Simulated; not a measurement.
## PO₃: geometry relaxation (part 1 of 3)

- system: PO₃ (P6₃/m, 8 atoms in the cell)
- method: DFT PBE, scalar-relativistic, plane waves, PAW

The structure was made by swapping elements on the sites of another compound; it need not be a known phase. The run did not end well. It belongs to a series of runs on one base structure; here: LaBr3 type (P6_3/m, No. 176).

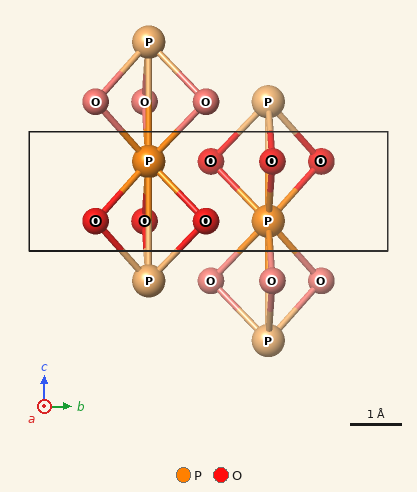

Fig. 1: The structure as given in the input (ball-and-stick view of the cell of the calculation, along the a axis; neighbours outside the cell are drawn fainter).

**Input file**
```yaml
crystal:
  lattice:
    - [8.2597065638, 0.0, 0.0]
    - [-4.1298532819, 7.153115712, 0.0]
    - [0.0, 0.0, 2.3817640292]
  atoms:
    - { symbol: P, position: [0.3333333333, 0.6666666667, 0.25] }
    - { symbol: P, position: [0.6666666667, 0.3333333333, 0.75] }
    - { symbol: O, position: [0.5068759894, 0.3216520069, 0.25], spin: 0.31 }
    - { symbol: O, position: [0.1852239826, 0.5068759894, 0.75], spin: 0.31 }
    - { symbol: O, position: [0.6783479931, 0.1852239826, 0.25], spin: 0.31 }
    - { symbol: O, position: [0.4931240106, 0.6783479931, 0.75], spin: 0.31 }
    - { symbol: O, position: [0.8147760174, 0.4931240106, 0.25], spin: 0.31 }
    - { symbol: O, position: [0.3216520069, 0.8147760174, 0.75], spin: 0.31 }
basis:
  ecutwfc: 420
kpoints:
  mp_grid: { grid: [6, 6, 16] }
hamiltonian:
  xc: pbe
scf:
  occupations: { method: gaussian, width: 0.1 }
output:
  forces: true
  stress: true
  eigenvalues: true
  populations: true
magnetization:
  spin_polarized: true
relax:
  adjacent_minimum: "off"
  f_tol: 0.01
  max_steps: 80
  cell: { stress_tol: 0.05 }
```

Machine: 1 thread of Arm Neoverse V2, 112 GiB of memory available, shared host.

Launched with:
```bash
dft run input.yaml --threads 1 --pin off --max-ram 2560MiB --backend cpu --events-out ev --progress --plain --runs-dir out
```

**The program's output**
```
Engine: dft, aarch64-unknown-linux-gnu
Pseudopotentials: kind: paw
Pseudopotential: P, paw, valence charge 5, recommended cutoff 420 eV (normal), P.paw
Pseudopotential: O, paw, valence charge 6, recommended cutoff 420 eV (normal), O.paw
Functional definition: PBE
  parameter kappa = 0.804
  parameter beta = 0.06672455060314922
  exchange = pbe_x(kappa = kappa, mu = beta*pi^2/3)
  correlation = pbe_c(beta = beta)
Crystal: 8 atoms, lattice volume = 140.721 Å³
Basis set: ecut = 420 eV, 2713 PW (Γ), exchange–correlation on 120×120×32 points (8 copies of the dense FFT grid, shifted against one another)
Bands: 32, of which v1, the nominal top of the filled ones, is band 23 counted from 1 (22 counted from 0)
Symmetry: 12 space group operations
Space group: P63/m (ITA 176), of the structure as read, at distance tolerance 5.2e-5 Å
Magnetic group: BNS 176.143 (UNI 1373), of the structure as read, at distance tolerance 5.2e-5 Å
k-points: 72 of 576
Non-local potential: P, projectors of the file, l = 0: 2, l = 1: 2, l = 2: 2
Non-local potential: O, projectors of the file, l = 0: 2, l = 1: 2, l = 2: 1
PAW form: soft (Blöchl's): semilocal exchange-correlation on the pseudo side does not see the compensation charge
PAW one-centre angular grid: P, 110 points (default); XC on 64 Gauss nodes
PAW one-centre angular grid: O, 110 points (default); XC on 64 Gauss nodes
Initial density: superposition of atomic densities (chi_scale 0.1, normalization cell, long waves kept (reshape's long-wave potential 0.11 eV rms))
Starting moments: Σ|m| = 1.86 μB on 6 of 8 sites
Initial wavefunctions: pseudopotential atomic-orbital guess
Functional: x = pbe(κ = 0.804, μ = 0.2195149727645171), c = pbe(β = 0.06672455060314922)
SCF iter   1: F=—  HF=-4909.774195 eV  |F-HF|=—  |Δ(HF+E_count)|=         —  Δρ=4.58e-2 (↑3.46e-2 ↓4.58e-2)  dr2=7.00e0  dr2_m=1.70e-1  M=1.010 μB ∫|m|=1.167 μB  β_m=0.30  ethr=3.10e-3  ⟨swp⟩=6.7  Hψ=23331  notcnv=0  defer=30
preconditioner: auto → none  [metal: Δε(μ)=0.010 eV  Ē_g=15.779 eV  σ=0.100 eV  W_gap=0.05  n_scr=18 (ndim 8)  ℏωp=21.2 eV  f_vac=0.345  D(μ)=5.53/eV (n_scr^D=38)  sad-step TF]
SCF iter   2: F=—  HF=-4908.436701 eV  |F-HF|=—  |Δ(HF+E_count)|=    1.34e0  Δρ=2.77e-2 (↑2.10e-2 ↓2.77e-2)  dr2=2.24e0  dr2_m=8.88e-2  M=1.021 μB ∫|m|=1.168 μB  β_m=0.30  ethr=3.10e-3  ⟨swp⟩=3.2  Hψ=9662  notcnv=0  defer=214
SCF iter   3: F=—  HF=-4907.947222 eV  |F-HF|=—  |Δ(HF+E_count)|=   4.89e-1  Δρ=1.15e-2 (↑1.15e-2 ↓1.13e-2)  dr2=2.13e-1  dr2_m=4.31e-2  M=1.057 μB ∫|m|=1.193 μB  β_m=0.30  ethr=3.10e-3  ⟨swp⟩=2.9  Hψ=8522  notcnv=0  defer=214
SCF iter   4: F=—  HF=-4907.945136 eV  |F-HF|=—  |Δ(HF+E_count)|=   2.09e-3  Δρ=5.56e-3 (↑5.56e-3 ↓3.82e-3)  dr2=8.12e-3  dr2_m=2.50e-2  M=1.193 μB ∫|m|=1.314 μB  β_m=1.00  ethr=4.62e-4  ⟨swp⟩=2.8  Hψ=9115  notcnv=0  defer=211
SCF iter   5: F=—  HF=-4907.964025 eV  |F-HF|=—  |Δ(HF+E_count)|=   1.89e-2  Δρ=4.56e-3 (↑4.56e-3 ↓3.51e-3)  dr2=2.27e-3  dr2_m=1.98e-2  M=1.434 μB ∫|m|=1.553 μB  β_m=1.00  ethr=1.77e-5  ⟨swp⟩=2.0  Hψ=7903  notcnv=0  defer=211
SCF iter   6: F=—  HF=-4907.980289 eV  |F-HF|=—  |Δ(HF+E_count)|=   1.63e-2  Δρ=5.51e-3 (↑5.51e-3 ↓4.47e-3)  dr2=1.10e-3  dr2_m=3.15e-2  M=1.756 μB ∫|m|=1.882 μB  β_m=1.00  ethr=4.93e-6  ⟨swp⟩=2.3  Hψ=7875  notcnv=0  defer=211
SCF iter   7: F=—  HF=-4908.001591 eV  |F-HF|=—  |Δ(HF+E_count)|=   2.13e-2  Δρ=4.07e-3 (↑4.07e-3 ↓3.38e-3)  dr2=4.44e-4  dr2_m=1.77e-2  M=1.978 μB ∫|m|=2.125 μB  β_m=1.00  ethr=2.39e-6  ⟨swp⟩=2.6  Hψ=8484  notcnv=0  defer=211
SCF iter   8: F=—  HF=-4908.015888 eV  |F-HF|=—  |Δ(HF+E_count)|=   1.43e-2  Δρ=1.23e-3 (↑7.00e-4 ↓1.23e-3)  dr2=1.92e-4  dr2_m=1.16e-3  M=1.999 μB ∫|m|=2.176 μB  β_m=1.00  ethr=9.66e-7  ⟨swp⟩=3.1  Hψ=9372  notcnv=0  defer=211
SCF iter   9: F=—  HF=-4908.027826 eV  |F-HF|=—  |Δ(HF+E_count)|=   1.19e-2  Δρ=4.07e-4 (↑2.38e-4 ↓4.07e-4)  dr2=6.64e-5  dr2_m=1.06e-4  M=2.000 μB ∫|m|=2.189 μB  β_m=0.30  ethr=4.18e-7  ⟨swp⟩=2.5  Hψ=8103  notcnv=0  defer=213
Mixer restart at iter 9: flushing history
spin-set hold released at iteration 9 (site moments contracting): the magnetisation degrees of freedom join the quasi-Newton model from the next iteration; the mixer history was flushed
SCF iter  10: F=—  HF=-4908.035920 eV  |F-HF|=—  |Δ(HF+E_count)|=   8.09e-3  Δρ=3.96e-4 (↑2.41e-4 ↓3.96e-4)  dr2=4.50e-5  dr2_m=1.10e-4  M=2.000 μB ∫|m|=2.193 μB  β_m=0.65  ethr=1.44e-7  ⟨swp⟩=2.4  Hψ=8561  notcnv=0  defer=213
SCF iter  11: F=—  HF=-4908.044411 eV  |F-HF|=—  |Δ(HF+E_count)|=   8.49e-3  Δρ=1.71e-4 (↑1.27e-4 ↓1.71e-4)  dr2=1.68e-6  dr2_m=2.77e-5  M=2.000 μB ∫|m|=2.206 μB  β_m=0.82  ethr=9.78e-8  ⟨swp⟩=3.2  Hψ=9867  notcnv=0  defer=213
SCF iter  12: F=—  HF=-4908.044361 eV  |F-HF|=—  |Δ(HF+E_count)|=   4.99e-5  Δρ=2.62e-5 (↑2.01e-5 ↓2.62e-5)  dr2=5.44e-8  dr2_m=6.83e-7  M=2.000 μB ∫|m|=2.208 μB  β_m=0.91  ethr=3.66e-9  ⟨swp⟩=3.1  Hψ=9226  notcnv=0  defer=213
SCF iter  13: F=—  HF=-4908.044362 eV  |F-HF|=—  |Δ(HF+E_count)|=   6.09e-7  Δρ=5.94e-6 (↑5.94e-6 ↓3.11e-6)  dr2=6.40e-8  dr2_m=8.13e-9  M=2.000 μB ∫|m|=2.208 μB  β_m=0.84  ethr=1.18e-10  ⟨swp⟩=13.1  Hψ=25179  notcnv=0
iter 14 did not close the SCF: its close was put off until two iterations running show no level that it waits for move by more than its bar (scf_convergence_deferred on its scf_iter line)
SCF iter  14: F=-4908.044362 eV  HF=-4908.044362 eV  |F-HF|=2.01e-8  |Δ(HF+E_count)|=   9.15e-9  Δρ=3.15e-6 (↑2.08e-6 ↓3.15e-6)  dr2=2.43e-8  dr2_m=1.32e-9  M=2.000 μB ∫|m|=2.208 μB  β_m=0.72  ethr=1.18e-10  ⟨swp⟩=4.5  Hψ=14526  notcnv=0
SCF iter  15: F=-4908.044362 eV  HF=-4908.044362 eV  |F-HF|=1.68e-9  |Δ(HF+E_count)|=   5.49e-9  Δρ=7.13e-7 (↑6.08e-7 ↓7.13e-7)  dr2=2.24e-9  dr2_m=2.54e-10  M=2.000 μB ∫|m|=2.208 μB  ethr=5.28e-11  ⟨swp⟩=1.9  Hψ=14326  notcnv=0
SCF 1 converged in 15 iterations: F = -4908.044362 eV  dr2 = 2.24e-9
  greatest PAW one-centre occupation: 0.881 electrons in one spin orbital (limit 2), on the O atom at site 7 (counted from 0), in its partial waves of l = 0
relax step   1: F+E_penalty+E_count = -4908.04436159 eV  Δ(F+E_penalty+E_count) = +0.000e0 eV  max|allowed force component| = 3.094e-2 eV/Å  Δτ_max = 0.0000 Å  P = -0.116 GPa  Ω = 140.721 Å³  (15 SCF iters, dr2 threshold 1.00e-7 eV, accepted)
Crystal: 8 atoms, lattice volume = 141.747 Å³
Initial density: handed on by an earlier stage of this run
Starting moments: Σ|m| = 1.86 μB on 6 of 8 sites; this step starts from the density that it was given
Initial wavefunctions: those handed on with the density
iter 1 solved again at ethr=1.09e-6 eV; its pass at ethr=3.10e-3 eV (dr2=5.00e-4 eV) is discarded
SCF iter   1: F=—  HF=-4908.041621 eV  |F-HF|=—  |Δ(HF+E_count)|=         —  Δρ=7.85e-4 (↑5.90e-4 ↓7.85e-4)  dr2=4.74e-4  dr2_m=2.96e-4  M=2.000 μB ∫|m|=2.209 μB  β_m=0.30  ethr=1.09e-6  ⟨swp⟩=3.1  Hψ=25165  notcnv=0
preconditioner: auto → none  [metal: Δε(μ)=0.023 eV  Ē_g=15.186 eV  σ=0.100 eV  W_gap=0.13  n_scr=18 (ndim 8)  ℏωp=21.2 eV  f_vac=0.384  D(μ)=4.28/eV (n_scr^D=30)]
SCF iter   2: F=—  HF=-4908.041704 eV  |F-HF|=—  |Δ(HF+E_count)|=   8.23e-5  Δρ=5.45e-4 (↑4.15e-4 ↓5.45e-4)  dr2=1.63e-4  dr2_m=1.53e-4  M=2.000 μB ∫|m|=2.209 μB  β_m=0.54  ethr=1.03e-6  ⟨swp⟩=1.4  Hψ=5156  notcnv=0
SCF iter   3: F=—  HF=-4908.041850 eV  |F-HF|=—  |Δ(HF+E_count)|=   1.46e-4  Δρ=1.23e-4 (↑1.12e-4 ↓1.23e-4)  dr2=2.76e-5  dr2_m=9.55e-6  M=2.000 μB ∫|m|=2.208 μB  β_m=0.51  ethr=3.54e-7  ⟨swp⟩=2.5  Hψ=7748  notcnv=0
SCF iter   4: F=—  HF=-4908.041853 eV  |F-HF|=—  |Δ(HF+E_count)|=   2.93e-6  Δρ=2.83e-5 (↑2.83e-5 ↓2.21e-5)  dr2=4.53e-7  dr2_m=6.63e-7  M=2.000 μB ∫|m|=2.208 μB  β_m=0.58  ethr=5.99e-8  ⟨swp⟩=2.2  Hψ=7785  notcnv=0
iter 5 did not close the SCF: its close was put off for a magnetic moment that had not settled (scf_convergence_deferred on its scf_iter line)
SCF iter   5: F=-4908.041853 eV  HF=-4908.041853 eV  |F-HF|=2.43e-8  |Δ(HF+E_count)|=   5.70e-7  Δρ=7.70e-6 (↑7.70e-6 ↓5.48e-6)  dr2=2.50e-8  dr2_m=3.42e-8  M=2.000 μB ∫|m|=2.208 μB  β_m=0.68  ethr=5.39e-10  ⟨swp⟩=7.9  Hψ=21494  notcnv=0
SCF iter   6: F=-4908.041853 eV  HF=-4908.041853 eV  |F-HF|=9.33e-10  |Δ(HF+E_count)|=   3.33e-8  Δρ=1.47e-6 (↑1.47e-6 ↓1.15e-6)  dr2=1.78e-9  dr2_m=1.55e-9  M=2.000 μB ∫|m|=2.208 μB  ethr=5.44e-11  ⟨swp⟩=1.9  Hψ=14319  notcnv=0
SCF 2 converged in 6 iterations: F = -4908.041853 eV  dr2 = 1.78e-9
relax step   2: F+E_penalty+E_count = -4908.04185338 eV  Δ(F+E_penalty+E_count) = +2.508e-3 eV  max|allowed force component| = 2.155e-2 eV/Å  Δτ_max = 0.0058 Å  P = -0.100 GPa  Ω = 141.747 Å³  energy of the carried Pulay correction = -3.224e-3 eV  (6 SCF iters, dr2 threshold 2.48e-7 eV, accepted)
Crystal: 8 atoms, lattice volume = 142.568 Å³
Basis set: ecut = 420 eV, 2731 PW (Γ), exchange–correlation on 120×120×32 points (8 copies of the dense FFT grid, shifted against one another)
iter 1 solved again at ethr=1.86e-6 eV; its pass at ethr=3.10e-3 eV (dr2=8.55e-4 eV) is discarded
SCF iter   1: F=—  HF=-4908.038901 eV  |F-HF|=—  |Δ(HF+E_count)|=         —  Δρ=1.17e-3 (↑9.34e-4 ↓1.17e-3)  dr2=9.01e-4  dr2_m=9.59e-4  M=2.000 μB ∫|m|=2.208 μB  β_m=0.30  ethr=1.86e-6  ⟨swp⟩=3.1  Hψ=24661  notcnv=0
preconditioner: auto → none  [metal: Δε(μ)=0.023 eV  Ē_g=15.194 eV  σ=0.100 eV  W_gap=0.13  n_scr=18 (ndim 8)  ℏωp=21.1 eV  f_vac=0.387  D(μ)=4.28/eV (n_scr^D=30)]
SCF iter   2: F=—  HF=-4908.039157 eV  |F-HF|=—  |Δ(HF+E_count)|=   2.56e-4  Δρ=8.01e-4 (↑6.68e-4 ↓8.01e-4)  dr2=3.16e-4  dr2_m=4.89e-4  M=2.000 μB ∫|m|=2.208 μB  β_m=0.58  ethr=1.86e-6  ⟨swp⟩=1.5  Hψ=5419  notcnv=0
SCF iter   3: F=—  HF=-4908.039563 eV  |F-HF|=—  |Δ(HF+E_count)|=   4.06e-4  Δρ=1.29e-4 (↑1.29e-4 ↓1.25e-4)  dr2=2.88e-5  dr2_m=1.33e-5  M=2.000 μB ∫|m|=2.208 μB  β_m=0.56  ethr=6.88e-7  ⟨swp⟩=2.0  Hψ=7682  notcnv=0
SCF iter   4: F=—  HF=-4908.039568 eV  |F-HF|=—  |Δ(HF+E_count)|=   5.17e-6  Δρ=4.47e-5 (↑4.47e-5 ↓4.10e-5)  dr2=3.50e-6  dr2_m=1.44e-6  M=2.000 μB ∫|m|=2.208 μB  β_m=0.55  ethr=6.26e-8  ⟨swp⟩=2.1  Hψ=8232  notcnv=0
iter 5 did not close the SCF: its close was put off for a magnetic moment that had not settled (scf_convergence_deferred on its scf_iter line)
SCF iter   5: F=-4908.039568 eV  HF=-4908.039568 eV  |F-HF|=9.76e-8  |Δ(HF+E_count)|=   3.21e-7  Δρ=1.10e-5 (↑1.10e-5 ↓8.81e-6)  dr2=3.89e-8  dr2_m=1.03e-7  M=2.000 μB ∫|m|=2.208 μB  β_m=0.64  ethr=2.34e-10  ⟨swp⟩=6.4  Hψ=25455  notcnv=0
iter 6 did not close the SCF: its close was put off for a magnetic moment that had not settled (scf_convergence_deferred on its scf_iter line)
SCF iter   6: F=-4908.039568 eV  HF=-4908.039568 eV  |F-HF|=5.53e-9  |Δ(HF+E_count)|=   1.15e-7  Δρ=3.18e-6 (↑3.18e-6 ↓2.30e-6)  dr2=6.85e-9  dr2_m=7.21e-9  M=2.000 μB ∫|m|=2.208 μB  β_m=0.67  ethr=8.46e-11  ⟨swp⟩=2.5  Hψ=15523  notcnv=0
SCF iter   7: F=-4908.039568 eV  HF=-4908.039568 eV  |F-HF|=1.95e-10  |Δ(HF+E_count)|=   8.89e-9  Δρ=5.01e-7 (↑5.01e-7 ↓4.48e-7)  dr2=1.47e-10  dr2_m=2.34e-10  M=2.000 μB ∫|m|=2.208 μB  ethr=1.49e-11  ⟨swp⟩=1.9  Hψ=13963  notcnv=0
SCF 3 converged in 7 iterations: F = -4908.039568 eV  dr2 = 1.47e-10
relax step   3: F+E_penalty+E_count = -4908.03956829 eV  Δ(F+E_penalty+E_count) = +2.285e-3 eV  max|allowed force component| = 4.044e-3 eV/Å  Δτ_max = 0.0088 Å  P = -0.024 GPa  Ω = 142.568 Å³  energy of the carried Pulay correction = -5.789e-3 eV  (7 SCF iters, dr2 threshold 1.07e-7 eV, accepted)
Initial wavefunctions: pseudopotential atomic-orbital guess (no wavefunctions were taken with the density)
iter 1 solved again at ethr=3.81e-7 eV; its pass at ethr=3.10e-3 eV (dr2=1.75e-4 eV) is discarded
```

Run time: the PBE cell relaxation behind this (8 atoms in its input) was stopped at its time limit after 6.3 min of wall time on one thread of Arm Neoverse V2. The machine was shared, and the program was a development build.
